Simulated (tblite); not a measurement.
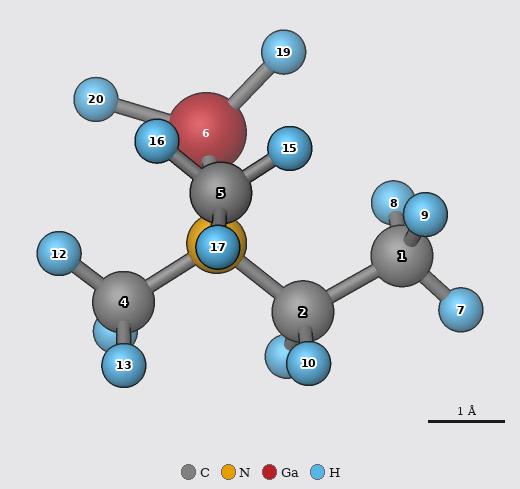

Fig. 1: The structure (ball-and-stick view, seen at a tilt; atoms are numbered from 1 in the order of the input). Sticks mark near contacts.

## Calculation of C₄H₁₄GaN

- system: C₄H₁₄GaN, SMILES CC[N+](C)(C)[GaH3-]
- method: GFN2-xTB/xTB (tblite 0.8.0)

The run did not end well. It belongs to a series of runs on one base structure; here: constitutional isomer.

**The input**
```
{"job": {"kind": "md", "xc": "GFN2-xTB", "basis": "xTB", "temperature": 300, "steps": 2000, "every": 50}, "charge": 0, "multiplicity": 1}
C      2.052988    -0.358156     0.209909
C      0.722908    -1.018802    -0.112959
N     -0.418927    -0.106631     0.030513
C     -1.596744    -0.733429    -0.564918
C     -0.690038     0.195320     1.430992
Ga    -0.155943     1.699825    -0.970438
H      2.863272    -1.044155    -0.026203
H      2.167618     0.542000    -0.399422
H      2.132264    -0.088017     1.260525
H      0.567457    -1.907304     0.516638
H      0.744964    -1.337258    -1.160212
H     -2.467885    -0.097638    -0.402549
H     -1.784589    -1.722715    -0.134071
H     -1.444770    -0.829267    -1.642684
H      0.181022     0.670304     1.880495
H     -1.518928     0.905337     1.481392
H     -0.948854    -0.707484     1.994881
H      0.454673     1.216872    -2.291910
H      0.740509     2.535512    -0.049533
H     -1.606145     2.196365    -1.053482
```

The first line tells a small driver script what to run in tblite; the rest is the geometry in Å.

Run as:
```bash
OMP_NUM_THREADS=1 python <driver script> task.json out
```

**Output**
```
CalculationFailed: SCF not converged in 250 cycles
```

**Outcome**

- outcome: ended with an error
- hardware: 1 CPU thread, shared host
- wall time: 0.88 s
- peak memory: 0.18 GiB

The run ended with an error. Checks after the run noted: CalculationFailed: SCF not converged in 250 cycles.

Hardware: one thread of Arm Neoverse V1. The machine was shared with other jobs.
